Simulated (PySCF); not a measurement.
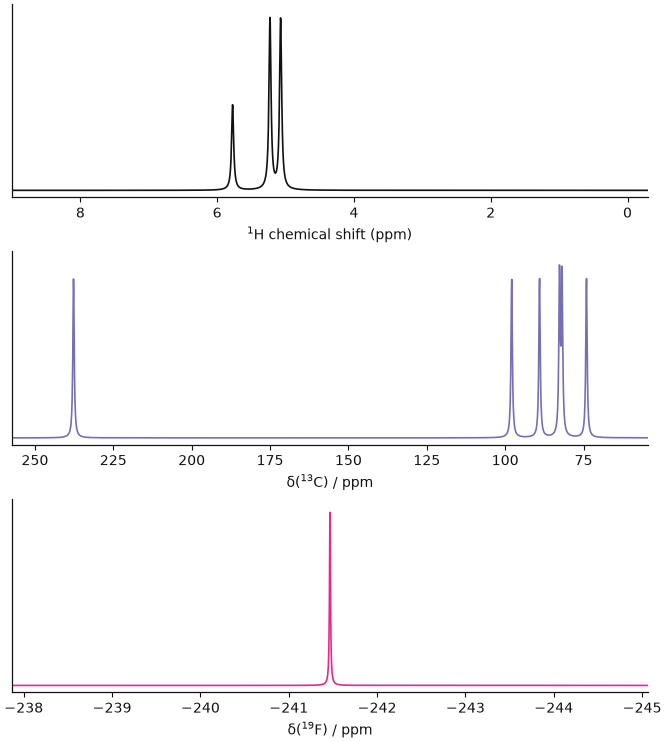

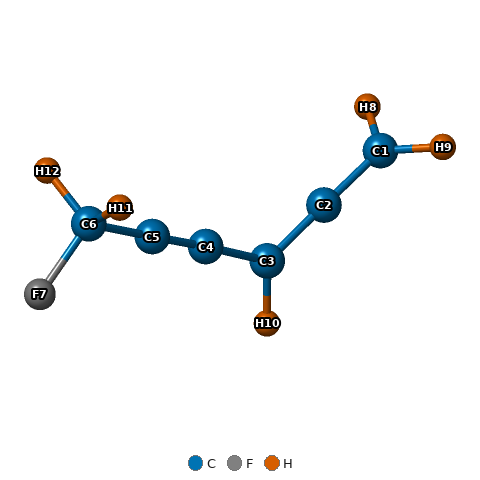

Spectrum and numbered structure of C₆H₅F, SMILES C=C=CC#CCF. GIAO shifts, PBE0/pcSseg-2 with PySCF 2.14.0, at a PBE0-D3(BJ)/def2-SVP geometry (no frequency check), against TMS for ¹H, TMS for ¹³C and CFCl₃ for ¹⁹F computed at the same level (¹⁹F: this reference is a hard case for the method, so all values can be off together by tens of ppm, and differences between signals are safer). Gas phase, fully decoupled, line heights follow the number of nuclei, widths are arbitrary (no quadrupolar broadening); values of one conformer, averaged over methyl-type rotors and exact or near symmetry.

Q: Which ¹H nuclei are the least shielded, and which the most?

A: Least shielded: H10 at 5.77 ppm. Most shielded: H11 and H12 at 5.07 ppm.

Q: Which atoms give which ¹³C line?

A:
```tsv
δ (ppm)	nuclei	atoms
237.7	1	C2
97.9	1	C5
89.0	1	C4
82.7	1	C1
81.9	1	C3
74.1	1	C6
```

The order of signals that lie close, as those under 2 ppm apart, is within the error of the method.

Q: Where does the ¹⁹F line lie?

A: At −241.5 ppm (F7).

Timing: the PBE0/pcSseg-2 NMR shielding run behind this (12 atoms in its input) took 45 s on one thread of Arm Neoverse V2, with a peak memory of 1.3 GiB. The host was shared with other jobs, which can slow a run.
